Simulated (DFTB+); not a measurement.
CH$_{4}$OS: geometry relaxation (part 4 of 4)

CH$_{4}$OS, SMILES C[SH]=O; DFTB2, R-SCC (DFTB+ 25.1). The geometry comes from this level: GFN2-xTB.

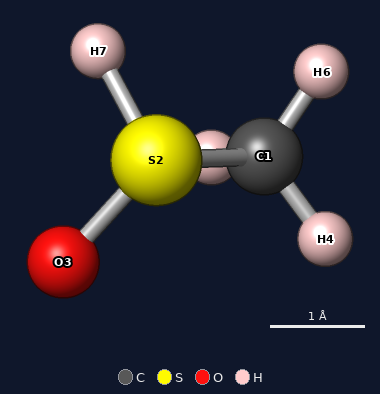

Fig. 1: The geometry at step 22 of the log (ball-and-stick view, seen at a tilt; atoms are numbered from 1 in the order of the input).

Trajectory as extended XYZ (Å, eV, eV/Å), 44 frames, from step=0 to step=43:
```
7
Properties=species:S:1:pos:R:3 step=0 energy=-244.11163
C    -0.5675    0.4068   -0.2697
S     1.1445   -0.2275    0.0377
O     1.1074   -1.6672   -0.1979
H    -0.7373    0.3929   -1.3417
H    -1.2860   -0.2368    0.2245
H    -0.6243    1.4216    0.1066
H     0.9633   -0.0897    1.4405
7
Properties=species:S:1:pos:R:3 step=1 energy=-244.11259
C    -0.5674    0.4068   -0.2697
S     1.1445   -0.2274    0.0378
O     1.1074   -1.6674   -0.1979
H    -0.7374    0.3929   -1.3417
H    -1.2860   -0.2368    0.2246
H    -0.6244    1.4216    0.1066
H     0.9633   -0.0898    1.4404
7
Properties=species:S:1:pos:R:3 step=2 energy=-244.11447
C    -0.5672    0.4069   -0.2697
S     1.1443   -0.2270    0.0380
O     1.1074   -1.6678   -0.1980
H    -0.7374    0.3929   -1.3418
H    -1.2861   -0.2369    0.2246
H    -0.6244    1.4217    0.1066
H     0.9634   -0.0898    1.4403
7
Properties=species:S:1:pos:R:3 step=3 energy=-244.11718
C    -0.5669    0.4069   -0.2697
S     1.1441   -0.2266    0.0383
O     1.1075   -1.6683   -0.1981
H    -0.7375    0.3929   -1.3419
H    -1.2862   -0.2369    0.2246
H    -0.6245    1.4218    0.1066
H     0.9634   -0.0898    1.4402
7
Properties=species:S:1:pos:R:3 step=4 energy=-244.12063
C    -0.5665    0.4069   -0.2698
S     1.1439   -0.2259    0.0387
O     1.1076   -1.6690   -0.1982
H    -0.7376    0.3930   -1.3420
H    -1.2863   -0.2369    0.2247
H    -0.6247    1.4219    0.1066
H     0.9636   -0.0898    1.4399
7
Properties=species:S:1:pos:R:3 step=5 energy=-244.12466
C    -0.5660    0.4069   -0.2698
S     1.1435   -0.2252    0.0393
O     1.1077   -1.6699   -0.1984
H    -0.7377    0.3930   -1.3421
H    -1.2865   -0.2370    0.2248
H    -0.6248    1.4221    0.1066
H     0.9637   -0.0899    1.4396
7
Properties=species:S:1:pos:R:3 step=6 energy=-244.12912
C    -0.5654    0.4069   -0.2698
S     1.1431   -0.2243    0.0399
O     1.1079   -1.6709   -0.1986
H    -0.7378    0.3931   -1.3423
H    -1.2867   -0.2371    0.2249
H    -0.6250    1.4223    0.1066
H     0.9639   -0.0899    1.4393
7
Properties=species:S:1:pos:R:3 step=7 energy=-244.13436
C    -0.5647    0.4069   -0.2699
S     1.1426   -0.2232    0.0408
O     1.1081   -1.6722   -0.1988
H    -0.7380    0.3931   -1.3425
H    -1.2869   -0.2372    0.2250
H    -0.6253    1.4225    0.1066
H     0.9642   -0.0900    1.4388
7
Properties=species:S:1:pos:R:3 step=8 energy=-244.14025
C    -0.5637    0.4070   -0.2700
S     1.1420   -0.2218    0.0418
O     1.1084   -1.6738   -0.1991
H    -0.7383    0.3932   -1.3428
H    -1.2872   -0.2374    0.2252
H    -0.6256    1.4229    0.1067
H     0.9645   -0.0900    1.4382
7
Properties=species:S:1:pos:R:3 step=9 energy=-244.14654
C    -0.5626    0.4070   -0.2700
S     1.1411   -0.2202    0.0431
O     1.1087   -1.6758   -0.1994
H    -0.7386    0.3933   -1.3432
H    -1.2876   -0.2375    0.2254
H    -0.6260    1.4233    0.1067
H     0.9649   -0.0901    1.4375
7
Properties=species:S:1:pos:R:3 step=10 energy=-244.15284
C    -0.5611    0.4070   -0.2701
S     1.1400   -0.2184    0.0447
O     1.1092   -1.6780   -0.1998
H    -0.7389    0.3935   -1.3437
H    -1.2881   -0.2377    0.2256
H    -0.6266    1.4238    0.1067
H     0.9655   -0.0902    1.4366
7
Properties=species:S:1:pos:R:3 step=11 energy=-244.15863
C    -0.5593    0.4071   -0.2702
S     1.1386   -0.2164    0.0468
O     1.1098   -1.6806   -0.2003
H    -0.7394    0.3937   -1.3443
H    -1.2886   -0.2379    0.2259
H    -0.6272    1.4245    0.1067
H     0.9661   -0.0904    1.4354
7
Properties=species:S:1:pos:R:3 step=12 energy=-244.16339
C    -0.5571    0.4072   -0.2703
S     1.1369   -0.2145    0.0492
O     1.1106   -1.6834   -0.2008
H    -0.7400    0.3939   -1.3450
H    -1.2893   -0.2381    0.2262
H    -0.6282    1.4254    0.1067
H     0.9670   -0.0906    1.4340
7
Properties=species:S:1:pos:R:3 step=13 energy=-244.16674
C    -0.5545    0.4072   -0.2704
S     1.1348   -0.2128    0.0521
O     1.1116   -1.6862   -0.2014
H    -0.7408    0.3943   -1.3459
H    -1.2900   -0.2382    0.2266
H    -0.6293    1.4264    0.1067
H     0.9681   -0.0908    1.4323
7
Properties=species:S:1:pos:R:3 step=14 energy=-244.16872
C    -0.5517    0.4073   -0.2704
S     1.1324   -0.2117    0.0553
O     1.1129   -1.6887   -0.2019
H    -0.7416    0.3947   -1.3470
H    -1.2908   -0.2383    0.2269
H    -0.6308    1.4277    0.1067
H     0.9695   -0.0910    1.4303
7
Properties=species:S:1:pos:R:3 step=15 energy=-244.16978
C    -0.5487    0.4074   -0.2704
S     1.1297   -0.2116    0.0587
O     1.1145   -1.6906   -0.2022
H    -0.7426    0.3952   -1.3481
H    -1.2915   -0.2382    0.2272
H    -0.6325    1.4291    0.1066
H     0.9711   -0.0913    1.4282
7
Properties=species:S:1:pos:R:3 step=16 energy=-244.17057
C    -0.5458    0.4075   -0.2704
S     1.1268   -0.2126    0.0621
O     1.1164   -1.6919   -0.2025
H    -0.7437    0.3957   -1.3492
H    -1.2922   -0.2379    0.2273
H    -0.6345    1.4307    0.1064
H     0.9729   -0.0917    1.4262
7
Properties=species:S:1:pos:R:3 step=17 energy=-244.17081
C    -0.5459    0.4075   -0.2704
S     1.1268   -0.2127    0.0621
O     1.1164   -1.6918   -0.2024
H    -0.7437    0.3957   -1.3492
H    -1.2921   -0.2379    0.2273
H    -0.6345    1.4307    0.1064
H     0.9729   -0.0917    1.4262
7
Properties=species:S:1:pos:R:3 step=18 energy=-244.17129
C    -0.5460    0.4075   -0.2704
S     1.1268   -0.2130    0.0621
O     1.1165   -1.6916   -0.2024
H    -0.7437    0.3958   -1.3492
H    -1.2921   -0.2378    0.2273
H    -0.6346    1.4307    0.1064
H     0.9730   -0.0917    1.4262
7
Properties=species:S:1:pos:R:3 step=19 energy=-244.17197
C    -0.5461    0.4076   -0.2703
S     1.1268   -0.2135    0.0620
O     1.1166   -1.6912   -0.2023
H    -0.7437    0.3958   -1.3492
H    -1.2921   -0.2377    0.2272
H    -0.6347    1.4307    0.1063
H     0.9731   -0.0917    1.4263
7
Properties=species:S:1:pos:R:3 step=20 energy=-244.17281
C    -0.5462    0.4076   -0.2703
S     1.1268   -0.2141    0.0619
O     1.1167   -1.6908   -0.2022
H    -0.7437    0.3958   -1.3492
H    -1.2920   -0.2376    0.2272
H    -0.6348    1.4308    0.1063
H     0.9732   -0.0917    1.4263
7
Properties=species:S:1:pos:R:3 step=21 energy=-244.17375
C    -0.5464    0.4076   -0.2703
S     1.1268   -0.2148    0.0618
O     1.1169   -1.6904   -0.2021
H    -0.7437    0.3959   -1.3491
H    -1.2919   -0.2374    0.2271
H    -0.6350    1.4308    0.1062
H     0.9733   -0.0917    1.4264
7
Properties=species:S:1:pos:R:3 step=22 energy=-244.17475
C    -0.5466    0.4076   -0.2703
S     1.1268   -0.2157    0.0617
O     1.1171   -1.6898   -0.2020
H    -0.7438    0.3960   -1.3491
H    -1.2918   -0.2372    0.2270
H    -0.6351    1.4309    0.1061
H     0.9734   -0.0918    1.4265
7
Properties=species:S:1:pos:R:3 step=23 energy=-244.17585
C    -0.5469    0.4077   -0.2702
S     1.1268   -0.2167    0.0616
O     1.1174   -1.6892   -0.2018
H    -0.7438    0.3960   -1.3491
H    -1.2917   -0.2369    0.2268
H    -0.6354    1.4309    0.1060
H     0.9736   -0.0919    1.4267
7
Properties=species:S:1:pos:R:3 step=24 energy=-244.17695
C    -0.5473    0.4078   -0.2702
S     1.1268   -0.2180    0.0614
O     1.1177   -1.6884   -0.2016
H    -0.7439    0.3962   -1.3490
H    -1.2915   -0.2366    0.2266
H    -0.6357    1.4310    0.1059
H     0.9739   -0.0919    1.4269
7
Properties=species:S:1:pos:R:3 step=25 energy=-244.17795
C    -0.5478    0.4078   -0.2701
S     1.1268   -0.2196    0.0612
O     1.1182   -1.6875   -0.2014
H    -0.7439    0.3963   -1.3490
H    -1.2914   -0.2361    0.2264
H    -0.6361    1.4311    0.1057
H     0.9742   -0.0920    1.4271
7
Properties=species:S:1:pos:R:3 step=26 energy=-244.17872
C    -0.5483    0.4079   -0.2700
S     1.1268   -0.2213    0.0610
O     1.1188   -1.6866   -0.2011
H    -0.7440    0.3965   -1.3489
H    -1.2912   -0.2356    0.2261
H    -0.6367    1.4313    0.1055
H     0.9747   -0.0922    1.4274
7
Properties=species:S:1:pos:R:3 step=27 energy=-244.17918
C    -0.5490    0.4081   -0.2700
S     1.1267   -0.2232    0.0609
O     1.1195   -1.6859   -0.2008
H    -0.7442    0.3967   -1.3488
H    -1.2909   -0.2349    0.2258
H    -0.6375    1.4315    0.1052
H     0.9752   -0.0924    1.4277
7
Properties=species:S:1:pos:R:3 step=28 energy=-244.17942
C    -0.5497    0.4083   -0.2699
S     1.1267   -0.2250    0.0607
O     1.1205   -1.6855   -0.2005
H    -0.7443    0.3971   -1.3486
H    -1.2907   -0.2340    0.2254
H    -0.6384    1.4317    0.1048
H     0.9760   -0.0927    1.4282
7
Properties=species:S:1:pos:R:3 step=29 energy=-244.17968
C    -0.5504    0.4086   -0.2699
S     1.1266   -0.2265    0.0607
O     1.1216   -1.6855   -0.2003
H    -0.7446    0.3975   -1.3485
H    -1.2906   -0.2331    0.2249
H    -0.6395    1.4320    0.1044
H     0.9769   -0.0930    1.4286
7
Properties=species:S:1:pos:R:3 step=30 energy=-244.18025
C    -0.5511    0.4089   -0.2699
S     1.1264   -0.2277    0.0609
O     1.1229   -1.6861   -0.2001
H    -0.7449    0.3979   -1.3484
H    -1.2905   -0.2320    0.2245
H    -0.6408    1.4324    0.1039
H     0.9779   -0.0935    1.4291
7
Properties=species:S:1:pos:R:3 step=31 energy=-244.18135
C    -0.5517    0.4093   -0.2700
S     1.1263   -0.2283    0.0611
O     1.1243   -1.6873   -0.1999
H    -0.7452    0.3984   -1.3482
H    -1.2906   -0.2309    0.2240
H    -0.6423    1.4328    0.1033
H     0.9792   -0.0940    1.4297
7
Properties=species:S:1:pos:R:3 step=32 energy=-244.18292
C    -0.5522    0.4099   -0.2702
S     1.1260   -0.2284    0.0615
O     1.1260   -1.6894   -0.1998
H    -0.7456    0.3990   -1.3481
H    -1.2908   -0.2298    0.2236
H    -0.6440    1.4334    0.1027
H     0.9806   -0.0947    1.4303
7
Properties=species:S:1:pos:R:3 step=33 energy=-244.18456
C    -0.5525    0.4105   -0.2704
S     1.1258   -0.2280    0.0621
O     1.1279   -1.6922   -0.1997
H    -0.7462    0.3997   -1.3480
H    -1.2913   -0.2285    0.2232
H    -0.6460    1.4340    0.1019
H     0.9823   -0.0955    1.4309
7
Properties=species:S:1:pos:R:3 step=34 energy=-244.18572
C    -0.5524    0.4113   -0.2708
S     1.1254   -0.2274    0.0629
O     1.1301   -1.6954   -0.1995
H    -0.7468    0.4006   -1.3481
H    -1.2923   -0.2273    0.2229
H    -0.6483    1.4348    0.1011
H     0.9843   -0.0966    1.4316
7
Properties=species:S:1:pos:R:3 step=35 energy=-244.18637
C    -0.5521    0.4122   -0.2712
S     1.1251   -0.2273    0.0635
O     1.1326   -1.6984   -0.1992
H    -0.7476    0.4016   -1.3482
H    -1.2937   -0.2259    0.2226
H    -0.6511    1.4358    0.1001
H     0.9867   -0.0979    1.4323
7
Properties=species:S:1:pos:R:3 step=36 energy=-244.18718
C    -0.5517    0.4131   -0.2715
S     1.1249   -0.2283    0.0641
O     1.1354   -1.7006   -0.1985
H    -0.7484    0.4027   -1.3485
H    -1.2955   -0.2245    0.2224
H    -0.6541    1.4370    0.0989
H     0.9894   -0.0995    1.4332
7
Properties=species:S:1:pos:R:3 step=37 energy=-244.18857
C    -0.5514    0.4139   -0.2717
S     1.1249   -0.2307    0.0644
O     1.1384   -1.7014   -0.1974
H    -0.7494    0.4039   -1.3490
H    -1.2976   -0.2228    0.2220
H    -0.6574    1.4384    0.0976
H     0.9925   -0.1014    1.4341
7
Properties=species:S:1:pos:R:3 step=38 energy=-244.18976
C    -0.5514    0.4144   -0.2717
S     1.1252   -0.2343    0.0645
O     1.1416   -1.7010   -0.1959
H    -0.7504    0.4053   -1.3496
H    -1.3000   -0.2208    0.2216
H    -0.6609    1.4400    0.0962
H     0.9959   -0.1036    1.4350
7
Properties=species:S:1:pos:R:3 step=39 energy=-244.18995
C    -0.5523    0.4145   -0.2714
S     1.1260   -0.2376    0.0646
O     1.1449   -1.7006   -0.1940
H    -0.7513    0.4069   -1.3503
H    -1.3027   -0.2183    0.2208
H    -0.6645    1.4415    0.0945
H     0.9999   -0.1064    1.4359
7
Properties=species:S:1:pos:R:3 step=40 energy=-244.19010
C    -0.5524    0.4144   -0.2714
S     1.1260   -0.2373    0.0647
O     1.1449   -1.7008   -0.1940
H    -0.7513    0.4069   -1.3502
H    -1.3027   -0.2183    0.2208
H    -0.6645    1.4415    0.0944
H     0.9999   -0.1065    1.4358
7
Properties=species:S:1:pos:R:3 step=41 energy=-244.19032
C    -0.5526    0.4144   -0.2714
S     1.1261   -0.2367    0.0648
O     1.1449   -1.7012   -0.1940
H    -0.7512    0.4069   -1.3502
H    -1.3028   -0.2182    0.2207
H    -0.6644    1.4414    0.0944
H     1.0000   -0.1066    1.4358
7
Properties=species:S:1:pos:R:3 step=42 energy=-244.19054
C    -0.5529    0.4143   -0.2714
S     1.1262   -0.2359    0.0649
O     1.1449   -1.7018   -0.1940
H    -0.7512    0.4069   -1.3501
H    -1.3030   -0.2181    0.2206
H    -0.6643    1.4413    0.0943
H     1.0002   -0.1068    1.4358
7
Properties=species:S:1:pos:R:3 step=43 energy=-244.19069
C    -0.5532    0.4142   -0.2714
S     1.1264   -0.2350    0.0650
O     1.1449   -1.7023   -0.1940
H    -0.7511    0.4069   -1.3500
H    -1.3032   -0.2179    0.2205
H    -0.6642    1.4412    0.0941
H     1.0004   -0.1071    1.4357
```

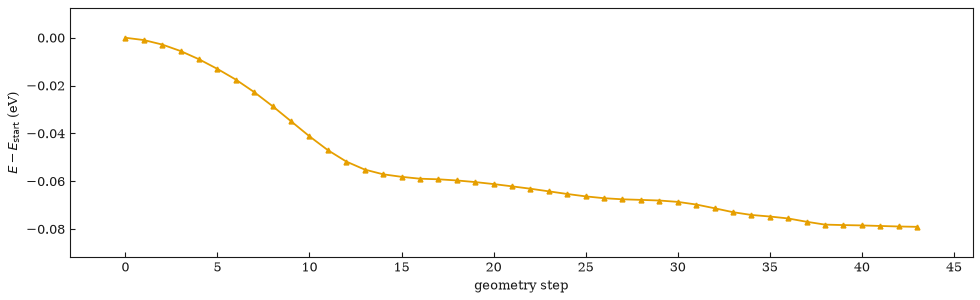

Fig. 2: Progress of the relaxation, step by step (steps are counted from 0).

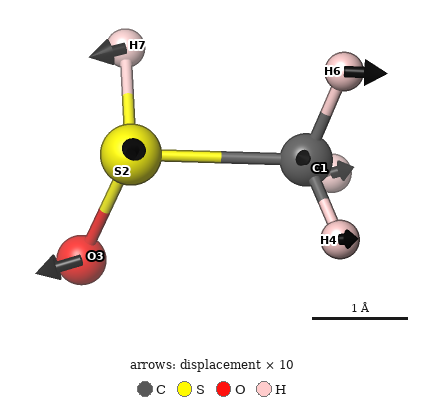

Fig. 3: The starting structure with the displacements as black arrows, magnified 10 times (ball-and-stick view, seen at a tilt). The two geometries are laid on each other by the best rigid fit. Over 43 geometry steps the energy falls by 0.079 eV. The atom that moves furthest after the best rigid fit is O3 (0.052 Å). By element the largest moves are O 0.052 Å, H 0.046 Å, S 0.034 Å, C 0.016 Å. Among the contacts that change: S2–H7 1.421 → 1.382 Å, S2–O3 1.459 → 1.490 Å, C1–S2 1.851 → 1.832 Å, C1–H5 1.084 → 1.097 Å. Among the angles that change: S2–C1–H6 108.2° → 111.3°, C1–S2–H7 90.7° → 93.8°, H5–C1–H6 111.3° → 108.7°. (Atoms are counted from 1 in the order of the input.)

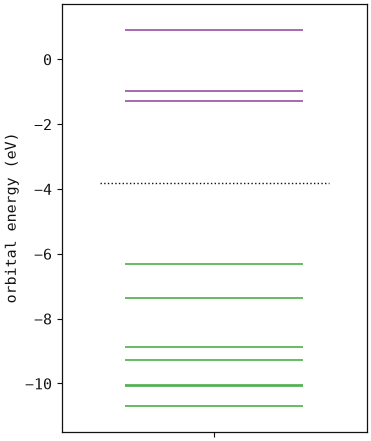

Fig. 4: Orbital energies near the frontier; the dotted line parts filled from empty levels, and levels within 0.02 eV of each other stand side by side. Highest filled −6.32 eV, lowest empty −1.29 eV, 5.03 eV apart.

This output came from the following input.

Input (dftb_in.hsd):
```
Geometry {
  TypeNames {
    "C" "S" "O" "H"
  }
  TypesAndCoordinates [Angstrom] {
    1 -0.567460 0.406850 -0.269680
    2 1.144530 -0.227530 0.037660
    3 1.107370 -1.667200 -0.197910
    4 -0.737340 0.392860 -1.341680
    4 -1.286010 -0.236800 0.224540
    4 -0.624340 1.421560 0.106570
    4 0.963250 -0.089750 1.440500
  }
}

Driver = GeometryOptimisation {
  Optimiser = FIRE {}
  MaxSteps = 100
  Convergence {
    GradElem = 0.001
  }
  AppendGeometries = Yes
}

Hamiltonian = DFTB {
  SCC = Yes
  SlaterKosterFiles = Type2FileNames {
    Prefix = "slakos/"
    Separator = ""
    Suffix = ".spl"
    LowerCaseTypeName = Yes
  }
  MaxAngularMomentum {
    C = "p"
    S = "d"
    O = "p"
    H = "s"
  }
}

Analysis {
  PrintForces = Yes
}

Options {
  WriteResultsTag = Yes
}

ParserOptions {
  ParserVersion = 14
}
```

Command:
```bash
dftb+ > dftb.out
```

Summary:

```tsv
quantity	value
outcome	converged
Mermin free energy	−8.973842 hartree
basis functions	21
largest force	0.067 eV/Å
HOMO	−6.32 eV
LUMO	−1.29 eV
dipole moment	2.12 D
hardware	1 thread of AMD EPYC (Zen 5), 32 GiB of memory available, shared host
peak memory	0.072 GiB
```

Notes:

Settings noted for this run: optimiser.

Time and hardware: the DFTB+ run behind this (7 atoms in its input) took 0.4 s of wall time on one thread of AMD EPYC 9R45 (Zen 5). The machine was shared with other jobs.
